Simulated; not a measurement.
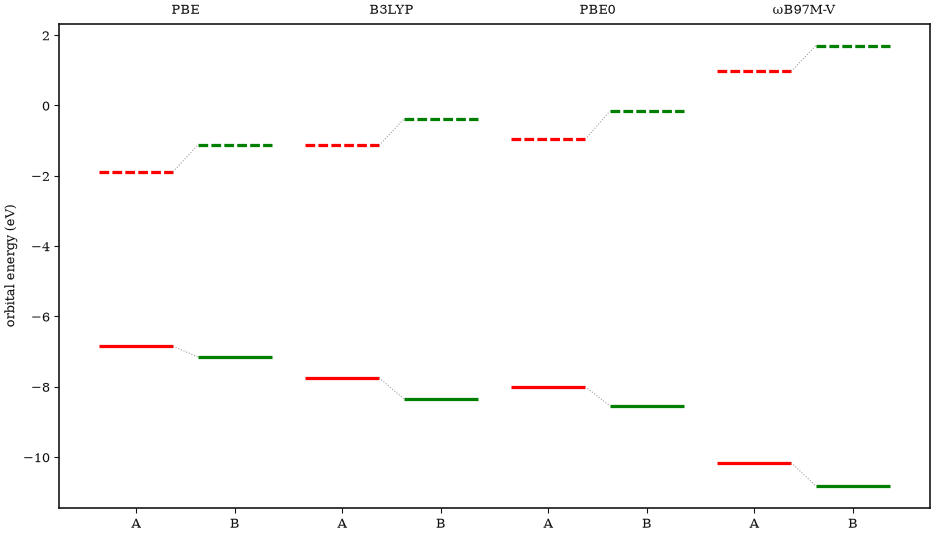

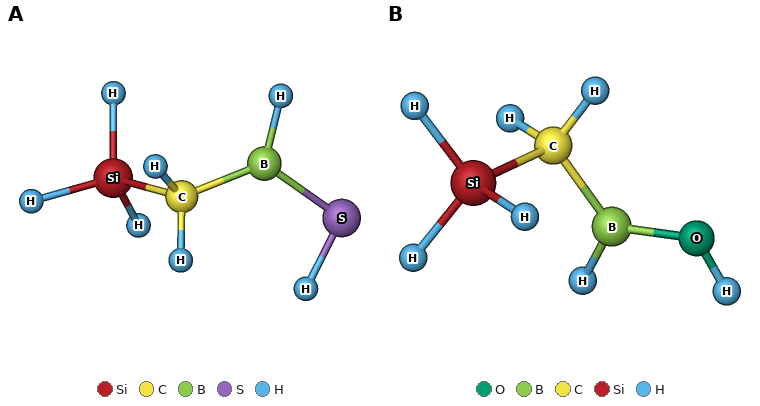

One change: A, CH₇BSSi (SMILES [SiH3]CBS), becomes B, CH₇BOSi (SMILES OBC[SiH3]). SH on B is replaced by OH. HOMO (solid) and LUMO (dashed) computed in def2-TZVPP at PBE0-D4/def2-TZVP geometries, both minima by their frequencies, gas phase. Empty levels above zero depend strongly on the basis.

> What does the change do to HOMO and LUMO?

PBE: the HOMO falls by 0.31 eV, the LUMO rises by 0.76 eV, and the separation goes from 4.96 to 6.03 eV. B3LYP: the HOMO falls by 0.59 eV, the LUMO rises by 0.75 eV, and the separation goes from 6.61 to 7.95 eV. PBE0: the HOMO falls by 0.55 eV, the LUMO rises by 0.80 eV, and the separation goes from 7.03 to 8.38 eV. ωB97M-V: the HOMO falls by 0.66 eV, the LUMO rises by 0.73 eV, and the separation goes from 11.13 to 12.53 eV.

> Do the functionals agree on the effect?

They agree on the direction for both levels; the HOMO shift lies between −0.66 and −0.31 eV and the LUMO shift between 0.73 and 0.80 eV, while the separations themselves differ by up to 6.5 eV between functionals.

Known limits of this run: one conformer of each flexible molecule.
